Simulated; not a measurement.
# Dielectric response of CdF2 (111) films

Aim: the electronic and static ε of fluorite CdF2 (111) from films of several thicknesses in a field.

Main program and level: unnamed code; plane-wave DFT, PBE, built-in PAW, in the first sound run; inputs show where later runs differ.

### 1. The structure

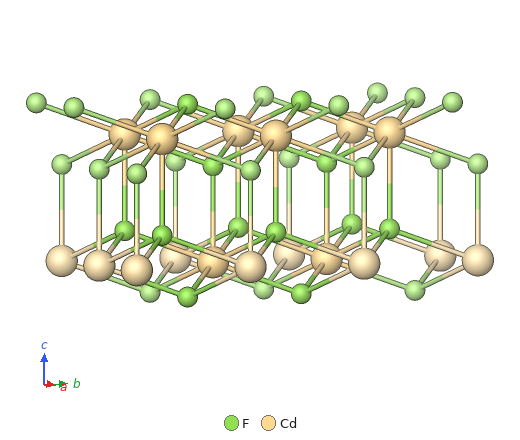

Start, viewed from the side, with the c axis up; fluorine green, cadmium orange. 1×2×1 cells are drawn. Some periodic images of atoms are drawn too.

The cell holds 6 atoms: 4 F and 2 Cd. Its edges and angles: a = 3.811 Å, b = 3.811 Å, c = 22.668 Å, α = 90.0°, β = 90.0°, γ = 120.0°. It derives from CdF2 (fluorite CdF2). Vacuum lies along c.

### 2. Relaxing the slab, 6 atoms, units 2

The structure is relaxed first, because levels and dipoles at a surface follow the positions of the outer atoms.

input.yaml reads:

```yaml
crystal:
  lattice:
    - [3.81130555, 0.0, 0.0]
    - [-1.90565278, 3.30068743, 0.0]
    - [0.0, 0.0, 22.6678769264]
  atoms:
    - { symbol: F, position: [0.66666667, 0.33333333, 0.3970376242] }
    - { symbol: Cd, position: [0.33333333, 0.66666667, 0.4313584161] }
    - { symbol: F, position: [0.0, 0.0, 0.4656792081] }
    - { symbol: F, position: [0.33333333, 0.66666667, 0.5343207919] }
    - { symbol: Cd, position: [0.0, 0.0, 0.5686415839] }
    - { symbol: F, position: [0.66666667, 0.33333333, 0.6029623758] }
kpoints:
  mp_grid: { grid: [12, 12, 1] }
hamiltonian:
  xc: pbe
scf:
  occupations: { method: fixed }
  convergence: { dr2_threshold: 1.0e-09 }
efield:
  axis: 3
  dipole_correction: true
  ramp_position: 0.97
  ramp_width: 0.06
relax:
  f_tol: 0.003
  max_steps: 100
output:
  eigenvalues: true
  write_potential: true
  write_density: true
  volumetric_format: npy
```

Launch:

```bash
> dft run input.yaml --threads 4 --pin off --max-ram 8192MiB --backend cpu --events-out ev --progress --plain --runs-dir out
```

Numbers of over 12 decimals in the logs are rounded to 6 here.

The log of the run:

```text
Engine: dft, aarch64-unknown-linux-gnu
Pseudopotentials: kind: paw
Pseudopotential: F, paw, valence charge 7, recommended cutoff 420 eV (normal), F.paw
Pseudopotential: Cd, paw, valence charge 20, recommended cutoff 420 eV (normal), Cd.paw
Functional definition: PBE
  parameter kappa = 0.804
  parameter beta = 0.066725
  exchange = pbe_x(kappa = kappa, mu = beta*pi^2/3)
  correlation = pbe_c(beta = beta)
Crystal: 6 atoms, lattice volume = 285.160 Å³
Basis set: ecut = 420 eV, 5583 PW (Γ), exchange–correlation on 54×54×320 points (8 copies of the dense FFT grid, shifted against one another)
Bands: 41, of which v1, the nominal top of the filled ones, is band 34 counted from 1 (33 counted from 0)
Symmetry: 6 space group operations
k-points: 19 of 144 (time reversal used)
Non-local potential: F, projectors of the file, l = 0: 2, l = 1: 2, l = 2: 1
Non-local potential: Cd, projectors of the file, l = 0: 3, l = 1: 2, l = 2: 2, l = 3: 1
PAW form: soft (Blöchl's): semilocal exchange-correlation on the pseudo side does not see the compensation charge
PAW one-centre angular grid: F, 110 points (default); XC on 64 Gauss nodes
PAW one-centre angular grid: Cd, 590 points (default); XC on 64 Gauss nodes
Initial density: superposition of atomic densities (neutral atoms: chi_scale 0, normalization atom), corrected by the library's trained network
Initial wavefunctions: pseudopotential atomic-orbital guess
Functional: x = pbe(κ = 0.804, μ = 0.219515), c = pbe(β = 0.066725)
SCF iter   1: F=—  HF=-19743.881048 eV  |F-HF|=—  |Δ(HF+E_count)|=         —  Δρ=7.48e-4  dr2=1.79e-3  ethr=1.77e-3  p=0.000 e·Å  D=1.70e-14 V/Å  ΔV_dip=-0.00 eV  dr2_dipole=3.66e-9  V_vac-E_F(+/−)=8.01/8.01 eV  ⟨swp⟩=6.2  Hψ=2895  notcnv=0  defer=95
efield: sawtooth ramp at fractional position 0.9700 (set: `efield.ramp_position`, or a place that a band, a saddle search or an elastic batch's reference lends), width 0.0600; the density the first Hamiltonian is built on has a dipole p = 0.000 e·Å; the dipole correction subtracts the counter field D = 1.70e-14 V/Å, which shifts the + side's vacuum level by -0.00 eV against the − side's; the planar-averaged density in the ramp window peaks in size at 2.2e-6 e/Å³
preconditioner: auto → Resta (q_TF=auto, 2.148 Å⁻¹)  ε∞=2.3  [insulator: Δε(μ)=3.346 eV  Ē_g=14.153 eV  n_scr=56 (ndim 8)  ℏωp=15.9 eV  f_vac=0.704  ε∞_Penn≈2.3  vacuum switching on, ρ_ref=1.5e-2 e/Å³]
SCF iter   2: F=—  HF=-19743.881198 eV  |F-HF|=—  |Δ(HF+E_count)|=   1.50e-4  Δρ=4.80e-4  dr2=4.42e-4  ethr=2.63e-6  p=0.000 e·Å  D=1.61e-5 V/Å  ΔV_dip=-0.00 eV  dr2_dipole=2.06e-9  V_vac-E_F(+/−)=8.08/8.08 eV  ⟨swp⟩=2.9  Hψ=1764  notcnv=0  defer=95
density mixer auto → msr1: gapped (density of states about μ 0.01 of a free-electron gas's, 56 screened modes)
SCF iter   3: F=—  HF=-19743.881374 eV  |F-HF|=—  |Δ(HF+E_count)|=   1.76e-4  Δρ=2.25e-4  dr2=1.31e-4  ethr=6.49e-7  p=0.000 e·Å  D=3.46e-6 V/Å  ΔV_dip=-0.00 eV  dr2_dipole=4.27e-11  V_vac-E_F(+/−)=8.13/8.13 eV  ⟨swp⟩=2.0  Hψ=1233  notcnv=0  defer=95
SCF iter   4: F=—  HF=-19743.881557 eV  |F-HF|=—  |Δ(HF+E_count)|=   1.84e-4  Δρ=3.73e-5  dr2=3.77e-6  ethr=1.93e-7  p=-0.000 e·Å  D=-3.44e-6 V/Å  ΔV_dip=0.00 eV  dr2_dipole=8.34e-11  V_vac-E_F(+/−)=8.16/8.16 eV  ⟨swp⟩=2.0  Hψ=1008  notcnv=0  defer=95
SCF iter   5: F=—  HF=-19743.881624 eV  |F-HF|=—  |Δ(HF+E_count)|=   6.62e-5  Δρ=2.50e-5  dr2=1.13e-6  ethr=5.55e-9  p=0.000 e·Å  D=3.70e-7 V/Å  ΔV_dip=-0.00 eV  dr2_dipole=2.27e-12  V_vac-E_F(+/−)=8.16/8.16 eV  ⟨swp⟩=2.0  Hψ=1273  notcnv=0  defer=95
SCF iter   6: F=—  HF=-19743.881624 eV  |F-HF|=—  |Δ(HF+E_count)|=   3.74e-8  Δρ=6.26e-6  dr2=9.51e-8  ethr=1.66e-9  p=0.000 e·Å  D=6.27e-8 V/Å  ΔV_dip=-0.00 eV  dr2_dipole=2.72e-13  V_vac-E_F(+/−)=8.16/8.16 eV  ⟨swp⟩=2.0  Hψ=1233  notcnv=0  defer=95
SCF iter   7: F=—  HF=-19743.881625 eV  |F-HF|=—  |Δ(HF+E_count)|=   9.77e-7  Δρ=1.82e-6  dr2=6.74e-9  ethr=1.40e-10  p=-0.000 e·Å  D=-4.53e-7 V/Å  ΔV_dip=0.00 eV  dr2_dipole=9.62e-13  V_vac-E_F(+/−)=8.16/8.16 eV  ⟨swp⟩=2.0  Hψ=1137  notcnv=0  defer=95
iter 8 did not close the SCF: its close was put off until two iterations running show no level that it waits for move by more than its bar (scf_convergence_deferred on its scf_iter line)
SCF iter   8: F=-19743.881625 eV  HF=-19743.881625 eV  |F-HF|=1.03e-9  |Δ(HF+E_count)|=   1.64e-8  Δρ=5.16e-7  dr2=5.99e-10  ethr=1.47e-12  p=-0.000 e·Å  D=-2.08e-7 V/Å  ΔV_dip=0.00 eV  dr2_dipole=2.79e-13  V_vac-E_F(+/−)=8.16/8.16 eV  ⟨swp⟩=18.2  Hψ=5967  notcnv=0
iter 9 did not close the SCF: its close was put off until two iterations running show no level that it waits for move by more than its bar (scf_convergence_deferred on its scf_iter line)
SCF iter   9: F=-19743.881625 eV  HF=-19743.881625 eV  |F-HF|=2.91e-11  |Δ(HF+E_count)|=   1.23e-9  Δρ=1.24e-7  dr2=4.65e-11  ethr=1.00e-12  p=0.000 e·Å  D=1.06e-7 V/Å  ΔV_dip=-0.00 eV  dr2_dipole=6.18e-14  V_vac-E_F(+/−)=8.16/8.16 eV  ⟨swp⟩=6.4  Hψ=4384  notcnv=0
SCF iter  10: F=-19743.881625 eV  HF=-19743.881625 eV  |F-HF|=5.46e-11  |Δ(HF+E_count)|=  6.55e-11  Δρ=1.49e-7  dr2=4.13e-11  ethr=1.00e-12  p=-0.000 e·Å  D=-1.15e-8 V/Å  ΔV_dip=0.00 eV  dr2_dipole=2.17e-15  V_vac-E_F(+/−)=8.16/8.16 eV  ⟨swp⟩=6.6  Hψ=3987  notcnv=0
SCF 1 converged in 10 iterations: F = -19743.881625 eV  dr2 = 4.13e-11
  greatest PAW one-centre occupation: 1.000 electrons in one spin orbital (limit 2), on the Cd atom at site 4 (counted from 0), in its partial waves of l = 1
relax step   1: F+E_penalty+E_count = -19743.88162474 eV  Δ(F+E_penalty+E_count) = +0.000e0 eV  max|allowed force component| = 2.458e-1 eV/Å  Δτ_max = 0.0000 Å  (10 SCF iters, accepted)
Initial density: handed on by an earlier stage of this run
Initial wavefunctions: those handed on with the density
iter 1 solved again at ethr=7.25e-5 eV; its pass at ethr=3.10e-3 eV (dr2=4.93e-2 eV) is discarded
SCF iter   1: F=—  HF=-19743.931828 eV  |F-HF|=—  |Δ(HF+E_count)|=         —  Δρ=5.46e-3  dr2=5.10e-2  ethr=7.25e-5  p=-0.000 e·Å  D=-1.15e-8 V/Å  ΔV_dip=0.00 eV  dr2_dipole=2.99e-13  V_vac-E_F(+/−)=8.18/8.18 eV  ⟨swp⟩=1.9  Hψ=2547  notcnv=0  defer=95
[...]
SCF iter   8: F=-19743.921973 eV  HF=-19743.921973 eV  |F-HF|=4.73e-10  |Δ(HF+E_count)|=   3.50e-9  Δρ=7.23e-7  dr2=6.12e-10  ethr=1.47e-12  p=-0.000 e·Å  D=-1.29e-7 V/Å  ΔV_dip=0.00 eV  dr2_dipole=7.38e-14  V_vac-E_F(+/−)=8.38/8.38 eV  ⟨swp⟩=14.6  Hψ=5042  notcnv=0
SCF 3 converged in 8 iterations: F = -19743.921973 eV  dr2 = 6.12e-10
relax step   3: F+E_penalty+E_count = -19743.92197285 eV  Δ(F+E_penalty+E_count) = -4.446e-3 eV  max|allowed force component| = 5.508e-2 eV/Å  Δτ_max = 0.0175 Å  (8 SCF iters, accepted)
[...]
relax step   4: F+E_penalty+E_count = -19743.92289644 eV  Δ(F+E_penalty+E_count) = -9.236e-4 eV  max|allowed force component| = 1.002e-2 eV/Å  Δτ_max = 0.0123 Å  (9 SCF iters, accepted)
[...]
relax step   5: F+E_penalty+E_count = -19743.92290034 eV  Δ(F+E_penalty+E_count) = -3.905e-6 eV  max|allowed force component| = 9.482e-3 eV/Å  Δτ_max = 0.0017 Å  (7 SCF iters, accepted)
SCF iter   1: F=—  HF=-19743.922840 eV  |F-HF|=—  |Δ(HF+E_count)|=         —  Δρ=5.42e-5  dr2=2.25e-5  ethr=3.51e-7  p=-0.000 e·Å  D=-4.84e-7 V/Å  ΔV_dip=0.00 eV  dr2_dipole=9.98e-13  V_vac-E_F(+/−)=8.38/8.38 eV  ⟨swp⟩=2.0  Hψ=1332  notcnv=0  defer=95
efield: sawtooth ramp at fractional position 0.9700 (set: `efield.ramp_position`, or a place that a band, a saddle search or an elastic batch's reference lends), width 0.0600; the density the first Hamiltonian is built on has a dipole p = -0.000 e·Å; the dipole correction subtracts the counter field D = -4.84e-7 V/Å, which shifts the + side's vacuum level by +0.00 eV against the − side's; the planar-averaged density in the ramp window peaks in size at 1.4e-7 e/Å³
preconditioner: auto → Resta (q_TF=auto, 2.148 Å⁻¹)  ε∞=2.3  [insulator: Δε(μ)=3.274 eV  Ē_g=14.131 eV  n_scr=56 (ndim 8)  ℏωp=15.9 eV  f_vac=0.696  ε∞_Penn≈2.3  vacuum switching on, ρ_ref=1.4e-2 e/Å³]
SCF iter   2: F=—  HF=-19743.922847 eV  |F-HF|=—  |Δ(HF+E_count)|=   7.03e-6  Δρ=3.76e-5  dr2=3.83e-6  ethr=3.32e-8  p=-0.000 e·Å  D=-2.14e-7 V/Å  ΔV_dip=0.00 eV  dr2_dipole=8.11e-14  V_vac-E_F(+/−)=8.37/8.37 eV  ⟨swp⟩=2.2  Hψ=1108  notcnv=0  defer=44  κ⁻¹=1.0e0(r=1)
density mixer auto → broyden: gapped, where msr1 would fit the directions that read negative (density of states about μ 0.01 of a free-electron gas's, 56 screened modes)
SCF iter   3: F=—  HF=-19743.922913 eV  |F-HF|=—  |Δ(HF+E_count)|=   6.66e-5  Δρ=1.61e-5  dr2=9.34e-7  ethr=5.63e-9  p=-0.000 e·Å  D=-1.23e-7 V/Å  ΔV_dip=0.00 eV  dr2_dipole=1.50e-14  V_vac-E_F(+/−)=8.37/8.37 eV  ⟨swp⟩=2.3  Hψ=1210  notcnv=0  defer=44  κ⁻¹=2.1e-1(r=2)
SCF iter   4: F=—  HF=-19743.922913 eV  |F-HF|=—  |Δ(HF+E_count)|=   2.02e-7  Δρ=4.86e-6  dr2=5.45e-8  ethr=1.37e-9  p=-0.000 e·Å  D=-7.23e-8 V/Å  ΔV_dip=0.00 eV  dr2_dipole=7.36e-16  V_vac-E_F(+/−)=8.37/8.37 eV  ⟨swp⟩=2.0  Hψ=956  notcnv=0  defer=44  κ⁻¹=7.3e-3(r=3)
SCF iter   5: F=—  HF=-19743.922913 eV  |F-HF|=—  |Δ(HF+E_count)|=   3.50e-9  Δρ=1.98e-6  dr2=6.28e-9  ethr=8.01e-11  p=-0.000 e·Å  D=-5.77e-8 V/Å  ΔV_dip=0.00 eV  dr2_dipole=2.54e-16  V_vac-E_F(+/−)=8.37/8.37 eV  ⟨swp⟩=2.2  Hψ=1165  notcnv=0  defer=44  κ⁻¹=1.0e-3(r=4)
SCF iter   6: F=—  HF=-19743.922913 eV  |F-HF|=—  |Δ(HF+E_count)|=   2.08e-9  Δρ=8.43e-7  dr2=1.18e-9  ethr=1.47e-12  p=-0.000 e·Å  D=-6.06e-8 V/Å  ΔV_dip=0.00 eV  dr2_dipole=8.53e-14  V_vac-E_F(+/−)=8.37/8.37 eV  ⟨swp⟩=11.7  Hψ=4706  notcnv=0  κ⁻¹=1.1e-4(r=5)
iter 7 did not close the SCF: its close was put off until two iterations running show no level that it waits for move by more than its bar (scf_convergence_deferred on its scf_iter line)
SCF iter   7: F=-19743.922913 eV  HF=-19743.922913 eV  |F-HF|=2.55e-11  |Δ(HF+E_count)|=  9.13e-10  Δρ=1.70e-7  dr2=3.81e-11  ethr=1.47e-12  p=0.000 e·Å  D=6.14e-8 V/Å  ΔV_dip=-0.00 eV  dr2_dipole=1.82e-15  V_vac-E_F(+/−)=8.37/8.37 eV  ⟨swp⟩=7.9  Hψ=4096  notcnv=0  κ⁻¹=3.0e-6(r=6)
SCF iter   8: F=-19743.922913 eV  HF=-19743.922913 eV  |F-HF|=0.00e0  |Δ(HF+E_count)|=  6.55e-11  Δρ=5.49e-8  dr2=4.53e-12  ethr=1.00e-12  p=0.000 e·Å  D=4.98e-8 V/Å  ΔV_dip=-0.00 eV  dr2_dipole=2.71e-16  V_vac-E_F(+/−)=8.37/8.37 eV  ⟨swp⟩=5.9  Hψ=3775  notcnv=0
SCF 6 converged in 8 iterations: F = -19743.922913 eV  dr2 = 4.53e-12
relax step   6: F+E_penalty+E_count = -19743.92291317 eV  Δ(F+E_penalty+E_count) = -1.283e-5 eV  max|allowed force component| = 1.916e-5 eV/Å  Δτ_max = 0.0008 Å  (8 SCF iters, accepted)
WARN: The output density's exchange-correlation potential varies sharply where the density is thin. Do not read a vacuum level from v_tot or v_xc, or from such a field of the output density. On a cell that repeats whose density bears no net charge and no dipole along the vacuum's axis use v_es (v_loc + v_h of the components); under efield.dipole_correction with no amplitude use v_es + v_field, which holds any externa [...]
SCF converged after 8 iterations
Stability not checked: this state was not tested for a lower state beside it, because the mixer in use, unlike msr1, does not test its closes by its own steps (another_mixer; see scf.mixing.algorithm and scf.lower_state_search)
Free energy (F): -19743.922913 eV
Harris-Foulkes:  -19743.922913 eV  (|F-HF|=0.00e0)
Internal energy: -19743.922913 eV  (E = F + TS)
E sigma→0 (E₀):  -19743.922913 eV
Fermi energy:    -4.321207 eV
Dipole field:    D = 0.000000 V/Å  (p = 0.000000 e·Å, saw-weighted, corrected)
Work function:   Φ+ = 8.3706 eV   Φ− = 8.3706 eV
Levels:          The Fermi level and band energies are counted from a zero that moves with the ramp; work functions are not
--- Per-component energies (eV) ---
  E_band       = -1687.127733
  E_kinetic    = 1831.184209
  E_local      = -76126.410012  (includes V_loc(G=0)·N_el)
  E_nonlocal   = 367.285382
  E_hartree    = 37220.960524
  E_xc         = -668.605506
  E_vxc        = -846.746109  (∫ρ·V_xc dr)
  E_paw        = -8974.542423  (= ΣΔE_a)
  E_vpaw       = -1354.370462  (= ΣTr[D̂ρ^β])
  E_aug_tail   = 0.008210  (compensation charges beyond the density's cutoff)
  E_efield     = 0.000000  (sawtooth field / dipole correction)
  E_vefield    = -0.000000  (∫n·V_field dr)
  E_ewald      = 26606.196703
  E_smearing   = -0.000000  (= −TS)
  E_closure    = 0.000000  (closes the sum)
  Σ components = -19743.922913   (vs F -19743.922913, Δ=0.00e0)
--- Forces (eV/Å), atoms counted from 1 ---
  atom   1  F     -0.00000000    -0.00000000    -0.00001523
  atom   2  Cd    -0.00000000    -0.00000000     0.00000296
  atom   3  F      0.00000000     0.00000000     0.00001918
  atom   4  F     -0.00000000    -0.00000000    -0.00001822
  atom   5  Cd     0.00000000     0.00000000    -0.00000393
  atom   6  F      0.00000000     0.00000000     0.00001533
  max |Σ_I F_I| component: 8.93e-8 eV/Å
--- Band table (eV; the first three rows and the last of 19) ---
  k-point 0: bands = [... 30 lower, -4.5729, -4.5729, -4.5629, -4.5629, -1.0476, 0.2680, 3.2282, 3.8963, ... 3 higher]
  k-point 1: bands = [... 30 lower, -4.6170, -4.5789, -4.5669, -4.5467, -0.8444, 0.3940, 3.3216, 3.9777, ... 3 higher]
  k-point 2: bands = [... 30 lower, -4.6940, -4.6081, -4.5485, -4.5023, -0.3053, 0.7494, 3.5945, 4.2156, ... 3 higher]
  k-point 18: bands = [... 30 lower, -4.5911, -4.5375, -4.5375, -4.4099, 2.7423, 2.7423, 6.0240, 6.0376, ... 3 higher]
--- Relaxed structure (6 steps of the walk, 6 accepted, 0 SCFs on fresh bases) ---
  F+E_penalty+E_count = -19743.92291317 eV   max|allowed force component| = 1.916e-5 eV/Å
  atoms:
    - { symbol: F, position: [0.666667, 0.333333, 0.391409] }
    - { symbol: Cd, position: [0.333333, 0.666667, 0.428377] }
    - { symbol: F, position: [-1.529545635408833e-19, 4.888660998137008e-19, 0.464476] }
    - { symbol: F, position: [0.333333, 0.666667, 0.535524] }
    - { symbol: Cd, position: [3.788489457302481e-19, -1.2108589781851472e-18, 0.571623] }
    - { symbol: F, position: [0.666667, 0.333333, 0.608591] }
```

The job ended after 39 s (4 threads of Arm Neoverse V1, shared host; peak memory 0.67 GiB).

Step by step:

| step | energy less that of the first step (eV) | largest force component (eV/Å) |
| --- | --- | --- |
| 1 | 0.0000 | 0.2458 |
| 2 | -0.0359 | 0.1391 |
| 3 | -0.0403 | 0.0551 |
| 4 | -0.0413 | 0.0100 |
| 5 | -0.0413 | 0.0095 |
| 6 | -0.0413 | 0.0000 |

Forces are held to the 6 operations that the run works with; a distortion that breaks them can't arise in this run.

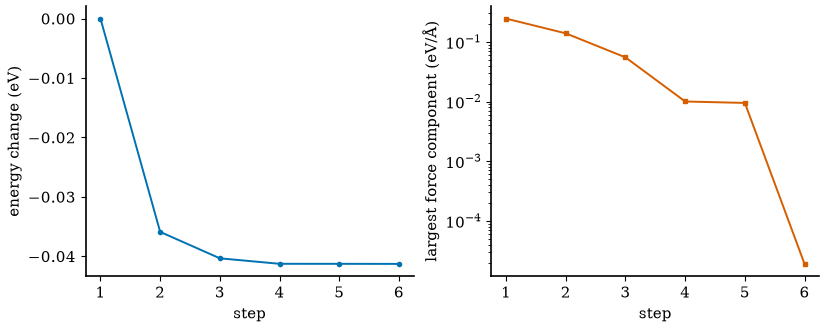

Energy and largest force along the relaxation.

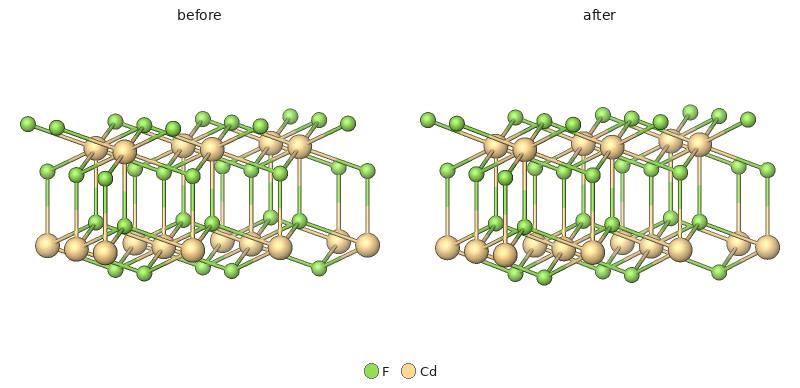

Before and after, at one scale.

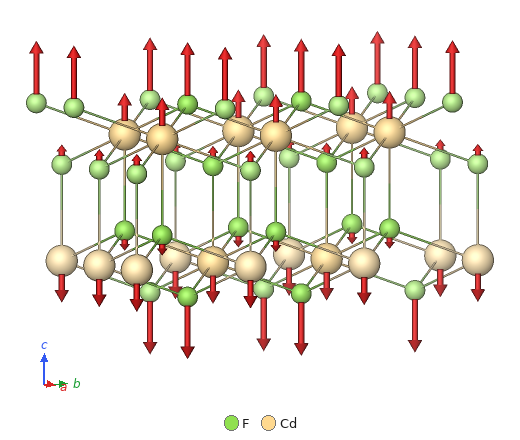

Displacements in the relaxation, exaggerated; the longest in the cell stands for 0.13 Å. 1×2×1 cells are drawn. Some periodic images of atoms are drawn too.

The atoms that moved most (Å):

```csv
atom,dx,dy,dz,length
F6,0.000,0.000,0.128,0.128
F1,0.000,0.000,-0.128,0.128
Cd5,0.000,0.000,0.068,0.068
Cd2,0.000,0.000,-0.068,0.068
F3,0.000,0.000,-0.027,0.027
F4,0.000,0.000,0.027,0.027
```

The relaxed structure:

```xyz
6
Lattice="3.8113 0.0000 0.0000 -1.9057 3.3007 0.0000 0.0000 0.0000 22.6679" Properties=species:S:1:pos:R:3
F     1.9057    1.1002    8.8724
Cd    0.0000    2.2005    9.7104
F     0.0000    0.0000   10.5287
F     0.0000    2.2005   12.1392
Cd    0.0000    0.0000   12.9575
F     1.9057    1.1002   13.7955
```

This step gave:

| Property | Result |
| --- | --- |
| gap on the k-mesh | 3.274 eV |
| dipole along the normal | 1.08e-7 e·Å |
| ionisation energy, upper face | 8.371 eV |
| electron affinity, upper face | 5.097 eV |

Running mean over 3.112 Å of the planar mean; the ramp of the sawtooth is left out. Table of electron's electrostatic potential energy less the highest filled level by z:

```csv
z (Å),electron's electrostatic potential energy less the highest filled level (eV)
3,8.37
4,8.37
5,8.37
6,8.36
7,7.85
8,4.80
9,1.46
10,0.428
11,0.708
12,0.726
13,0.380
14,2.57
15,5.92
16,8.24
17,8.37
18,8.37
19,8.37
```

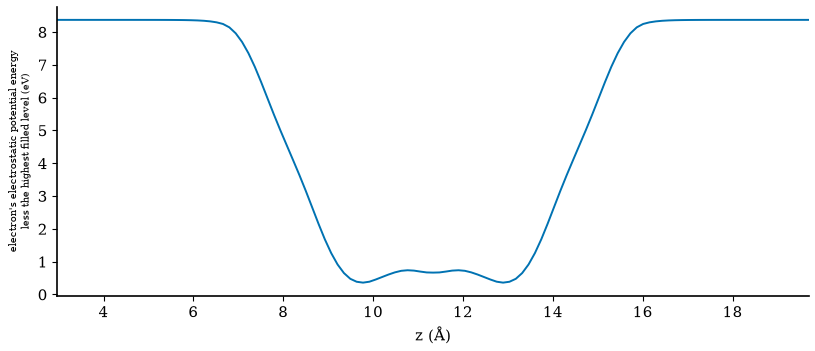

Electron's electrostatic potential energy less the highest filled level, plotted against z.

The relaxation took 6 steps and lowered the energy by 0.041 eV; the largest force on the free atoms ends at 1.9e-5 eV/Å.

The gap is 3.27 eV, with the valence edge 8.37 eV and the conduction edge 5.10 eV under the upper vacuum level.

(Continued in part 2 of 5.)

[Logs are printed without paths, hosts, clocks, repeated set-up lines and the standing remarks that a program may print on its own settings, such as how far it seeks lower states.]

[Hosts, paths, dates, database ids (printed as entryN), source tags and the programs' standing remarks are cut or masked in the printed files.]

[Maps of the electrostatic potential energy from the program leave out the sawtooth potential of an applied field or a dipole correction, so their vacuum need not be flat; planar profiles and work functions include it.]
